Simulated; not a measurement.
# One crystal, many levels of theory: SnS2/SnS2 (1T multilayer), part 2 of 2

Aim: the gap of SnS2/SnS2 (1T multilayer) at several levels of theory on one structure, with the time that each takes.

Density functionals, hybrids and G0W0, plane waves, PAW. Known limits of the many-body steps: finite bands, screening cutoff and k mesh; no spin-orbit coupling in G0W0; screening cutoff under 40 eV in some runs.

So far. Step 3 (PBE+SOC on the 6×6×1 mesh): Over mesh and listed points the gap is 1.520 eV, from k = (0.150, 0.000, 0.000) to k = (0.500, 0.000, 0.000). The least direct gap found is 1.737 eV, at k = (0.500, 0.000, 0.000). PBE+SOC against PBE: 1.520 − 1.519 = +0.001 eV, with the same mesh, set of files (read in its fully relativistic form for the spin-orbit run) and cutoff, and both edges at the same k points.

### Step 5. G0W0@PBE, 6×6×1 mesh, 631 empty bands, screening to 70 eV, PAW set soft_1 files

G0W0 replaces the xc potential by a self-energy built once from the orbitals of the start. Levels are corrected in the window of bands that the input names, at points of the mesh.

This step: G0W0 on PBE, plane waves, PAW; PAW set soft_1.

input.yaml reads:

```yaml
crystal:
  lattice:
    - [3.6694479733, 0.0, 0.0]
    - [-1.8347239866, 3.1778351627, 0.0]
    - [0.0, 0.0, 40.7]
  atoms:
    - { symbol: Sn, position: [0.0, 0.0, 0.4286956786] }
    - { symbol: S, position: [0.3333333333, 0.6666666667, 0.4650319667] }
    - { symbol: S, position: [0.6666666667, 0.3333333333, 0.3923029132] }
    - { symbol: Sn, position: [0.0, 0.0, 0.5713043214] }
    - { symbol: S, position: [0.3333333333, 0.6666666667, 0.6076970868] }
    - { symbol: S, position: [0.6666666667, 0.3333333333, 0.5349680333] }
  periodic: [true, true, false]
kpoints:
  mp_grid: { grid: [6, 6, 1] }
hamiltonian:
  xc: pbe
  pseudopotentials: { kind: paw, paw: { folder: soft_1 } }
scf:
  occupations: { method: fixed }
  convergence: { dr2_threshold: 1.0e-10 }
gw:
  n_empty_bands: 631
  ecut_chi: 70.0
  qp_bands: [v2, c2]
  qp_kpoints: band_edges
  screening: { model: contour_deformation }
```

Started as:

```console
> dft run input.yaml --threads 3 --pin off --max-ram 92160MiB --backend cuda --events-out ev --progress --plain --runs-dir out --devices 1 --max-vram 13GiB
```

Numbers of over 12 decimals in the logs are rounded to 6 here.

The log of the run:

```text
GPUs: using 1 of 1 available (devices: 1).
[...]
GPU FFT provider: cuFFT
GPU libraries: cuBLAS 13.8.2, cuFFT 12.4.0, cuSOLVER 12.3.4
Crystal: 6 atoms, lattice volume = 474.599 Å³
Basis set: ecut = 420 eV, 9221 PW (Γ)
Bands: 32, of which v1, the nominal top of the filled ones, is band 26 counted from 1 (25 counted from 0)
Symmetry: 12 space group operations
[...]
k-points: 7 of 36
[...]
1    28     -3.7450   -11.8740    -3.4016   -16.0297  0.7504    -2.9764    -2.9909  root
[...]
6    25     -7.1411   -17.9407     2.2625   -15.1893  0.7230    -7.6367    -7.6299  root
     6    26     -7.1411   -17.9407     2.2625   -15.1893  0.7230    -7.6367    -7.6299  root
     6    27     -4.4157   -10.8551    -3.2036   -14.7455  0.7557    -3.7193    -3.7289  root
     6    28     -3.8542   -11.4887    -3.4941   -15.7577  0.7402    -3.0618    -3.0793  root
[key lines of the parts left out:]
SCF converged after 14 iterations
Free energy (F): -15659.033239 eV
Fermi energy:    -6.739415 eV
```

The job ended after 62 s (1 × NVIDIA H100 80GB HBM3 (shared by 6 runs) with 3 threads of AMD EPYC 7R13 (Zen 3), shared host; peak memory 2.4 GiB; 99 s of CPU time).

Numbers from this step:

| Property | Result |
| --- | --- |
| bands summed | 657 |
| plane waves in the screening matrix | 673 |
| G0W0 gap over the corrected points | 2.530 eV |
| k of the valence top | 0, 0.1667, 0 |
| k of the conduction bottom | 0, -0.5, 0 |
| starting gap on the mesh | 1.520 eV |
| Z at the valence top | 0.7320 |
| Z at the conduction bottom | 0.7653 |
| least direct G0W0 gap over the corrected points | 2.775 eV |

Over all 7 irreducible mesh points the G0W0 gap is 2.530 eV, from k = (0.000, 0.167, 0.000) to k = (0.000, -0.500, 0.000). The PBE gap of this run on the mesh is 1.520 eV. The two states that bound the G0W0 gap lie that far apart at the start, so the correction of the gap is 2.530 − 1.520 = +1.010 eV.

### Step 6. Gap and time by level

Each gap is the least one over the points named; times are wall times on shared hosts, not benchmarks. A G0W0 time includes the run's own self-consistent start. Runs with listed points see these and the mesh alone, so an edge that moves elsewhere is missed. Rows marked * are further runs, not shown as steps, whose inputs differ from the G0W0 step on the same start in the columns given; solver thresholds can differ too. Symmetry makes (0.500, 0.000, 0.000) and (0.000, -0.500, 0.000) one point.

```csv
level,mesh,"files, cutoff","bands summed, screening",points,gap (eV),valence top,conduction bottom,least direct gap (eV),time
PBE,6×6×1,"soft_1 PAW, 420 eV",-,mesh and path,1.519,"(0.150, 0.000, 0.000)","(0.500, 0.000, 0.000)",1.734,9 s
PBE+SOC,6×6×1,"soft_1 PAW, 420 eV",-,mesh and listed points,1.520,"(0.150, 0.000, 0.000)","(0.500, 0.000, 0.000)",1.737,13 s
HSE06,6×6×1,"soft_1 PAW, 420 eV",-,mesh and listed points,2.335,"(0.150, 0.000, 0.000)","(0.500, 0.000, 0.000)",2.575,33 s
G0W0@PBE*,6×6×1,"soft_1 PAW, 420 eV","278, 38 eV",all 7 irreducible mesh points,2.535,"(0.000, 0.167, 0.000)","(0.000, -0.500, 0.000)",2.795,39 s
G0W0@PBE,6×6×1,"soft_1 PAW, 420 eV","657, 70 eV",all 7 irreducible mesh points,2.530,"(0.000, 0.167, 0.000)","(0.000, -0.500, 0.000)",2.775,62 s
```

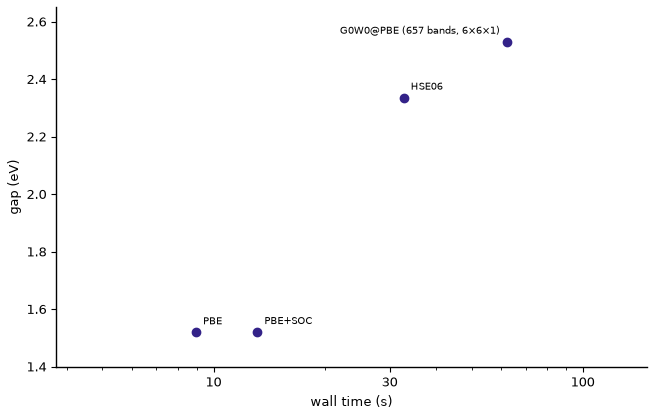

Gap against wall time for the runs shown as steps.

### Step 7. Outcome

| Property | Result |
| --- | --- |
| PBE, over mesh and path | 1.519 eV |
| PBE+SOC, over mesh and listed points | 1.520 eV |
| HSE06, over mesh and listed points | 2.335 eV |
| G0W0@PBE (657 bands, 6×6×1), over all 7 irreducible mesh points | 2.530 eV |
| known limits | finite bands, screening cutoff and k mesh; no spin-orbit coupling in G0W0; screening cutoff under 40 eV in some runs |

What this shows: The rows run from 1.519 eV (PBE) to 2.535 eV (G0W0@PBE (278 bands, 6×6×1)). They differ in bands and screening cutoff of G0W0 and the points over which the gap was sought as well as in level, so only pairs that share these are like for like. PBE+SOC against PBE: 1.520 − 1.519 = +0.001 eV, with the same mesh, set of files (read in its fully relativistic form for the spin-orbit run) and cutoff, and both edges at the same k points. The spin-orbit run sees mesh and listed points alone, so its gap is an upper bound: the coupling can move an edge off these points, and the change over the zone, its sign included where it is small, is not known. HSE06 against PBE: 2.335 − 1.519 = +0.816 eV, with the same mesh, files and cutoff, and both edges at the same k points. G0W0@PBE (657 bands, 6×6×1) moves the gap of its own start on the mesh by 2.530 − 1.520 = +1.010 eV, between the same two levels. Over mesh and path, PBE puts the valence top at k = (0.150, 0.000, 0.000), which is no corrected point. The start's gap on the mesh of the G0W0 run, 1.520 eV, is no wider than the 1.519 eV found there, so it is not shown that this mesh misses an edge. Levels at other points were not corrected, so a lower G0W0 gap elsewhere in the zone is not ruled out. What spin-orbit coupling does to the G0W0 levels was not computed, so no sum with the G0W0 gap is formed. For G0W0@PBE: from 278 bands and 38 eV to 657 bands and 70 eV the gap moves by 2.530 − 2.535 = −0.005 eV; bands and screening cutoff rise together, so their parts are not told apart. Two runs can't test a law of convergence, so the limit is not known. The G0W0 runs are scalar-relativistic. No pair of G0W0 runs that differ in the mesh alone is shown (6×6×1 is a supercell whose nearest images lie 22 Å apart), so the error from the mesh is not known here. G0W0 is shown with one set of atomic data (soft_1 PAW), so the error from the files is not known here. A screening cutoff under 40 eV is crude: G0W0@PBE with 278 bands at 38 eV.

[Paths, hosts, dates, memory and timing lines, banners, echoed tables and standing remarks are left out of the program output.]

[Logs are printed without paths, hosts, clocks, repeated set-up lines and the standing remarks that a program may print on its own settings, such as how far it seeks lower states.]

[Runs of the session that timed out or met a known fault of the program may be left out.]

[Cells called generated may have been cut or substituted from an entry of the Crystallography Open Database or the Materials Project.]

[Hosts, paths, dates, database ids (printed as entryN), source tags and the programs' standing remarks are cut or masked in the printed files.]
